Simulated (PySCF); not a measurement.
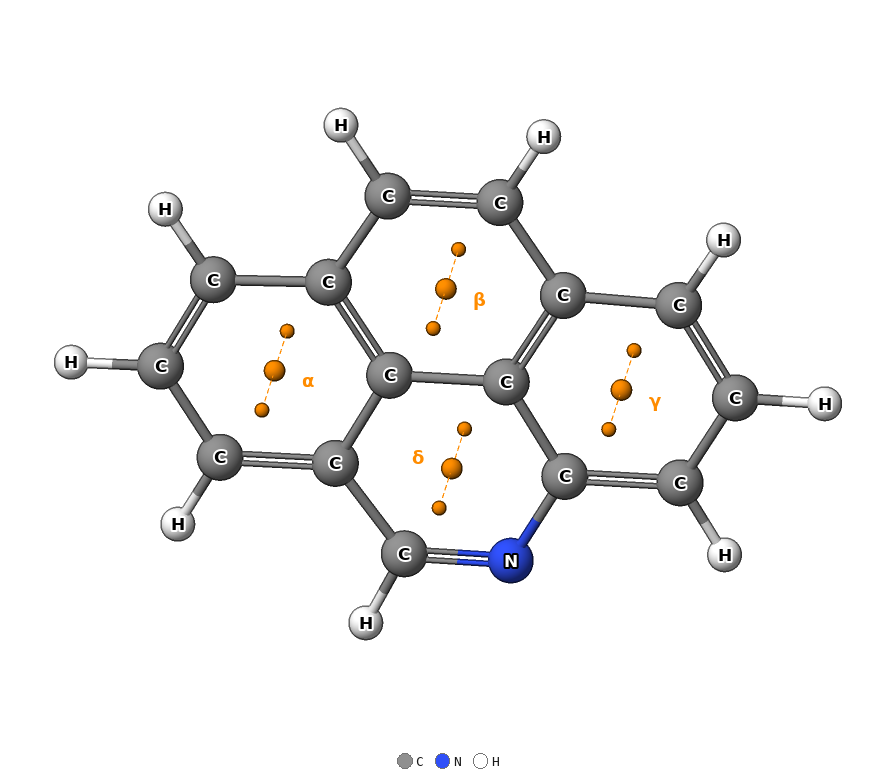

The small points mark where nucleus-independent chemical shifts (NICS) were computed: at the centre of each lettered ring and 1 Å above and below it. The geometry was computed by an optimisation with GFN2-xTB. No frequency run is at hand to confirm it as a minimum. Level of theory: GIAO KT3/pcSseg-1 NMR shielding, non-relativistic, gas phase (PySCF 2.14.0).

Give NICS(0), NICS(1) and the out-of-plane component NICS(1)zz for each ring (means of the two sides).

| ring | members | NICS(0) | NICS(1) | NICS(1)zz |
| --- | --- | --- | --- | --- |
| α | C6 | −11.8 | −13.9 | −35.0 |
| β | C6 | −4.4 | −8.0 | −16.8 |
| γ | C6 | −11.7 | −13.8 | −35.2 |
| δ | C5N | −3.3 | −7.8 | −16.2 |

Values in ppm.

What do the values say about the ring currents?

Answer. Ring α: diatropic, as in an aromatic ring. Ring β: diatropic, as in an aromatic ring. Ring γ: diatropic, as in an aromatic ring. Ring δ: diatropic, as in an aromatic ring. NICS is one index among several.

The KT3/pcSseg-1 NMR shielding run behind this (25 atoms in its input) took 25 s of wall time on one thread of Arm Neoverse V1, with a peak memory of 0.61 GiB. The host was shared with other jobs.
